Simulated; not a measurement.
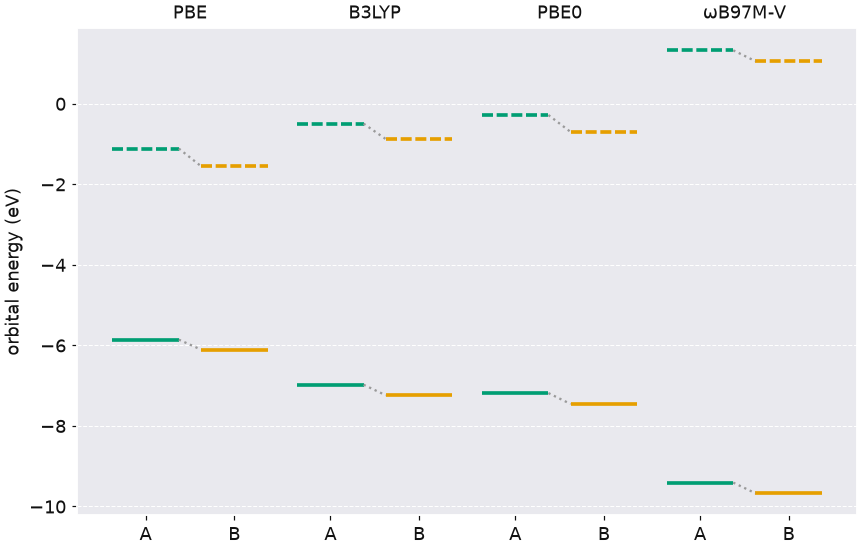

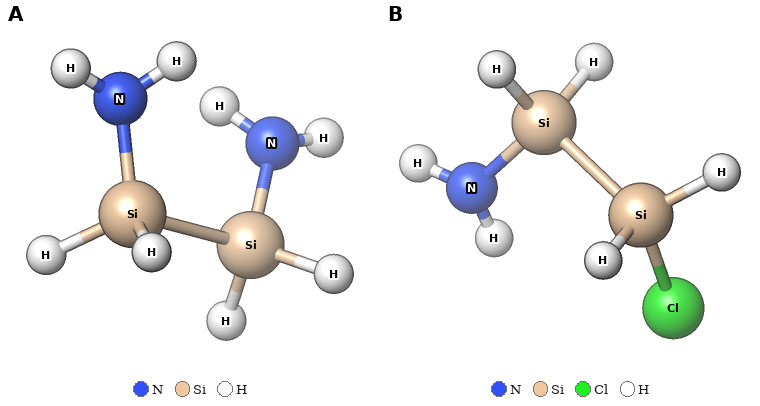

One change: A, Si₂N₂H₈ (SMILES N[SiH2][SiH2]N), becomes B, Si₂NH₆Cl (SMILES N[SiH2][SiH2]Cl). NH₂ on Si is replaced by Cl. HOMO (solid) and LUMO (dashed) computed in def2-TZVPP at PBE0-D4/def2-TZVP geometries, both minima by their frequencies, gas phase. Empty levels above zero depend strongly on the basis.

### What does the change do to HOMO and LUMO?

PBE: the HOMO falls by 0.25 eV, the LUMO falls by 0.44 eV, and the separation goes from 4.74 to 4.56 eV. B3LYP: the HOMO falls by 0.26 eV, the LUMO falls by 0.38 eV, and the separation goes from 6.48 to 6.36 eV. PBE0: the HOMO falls by 0.27 eV, the LUMO falls by 0.42 eV, and the separation goes from 6.90 to 6.76 eV. ωB97M-V: the HOMO falls by 0.26 eV, the LUMO falls by 0.27 eV, and the separation goes from 10.73 to 10.73 eV.

### Do the functionals agree on the effect?

They agree on the direction for both levels; the HOMO shift lies between −0.27 and −0.25 eV and the LUMO shift between −0.44 and −0.27 eV, while the separations themselves differ by up to 6.2 eV between functionals.

Caveats: one conformer of each flexible molecule.
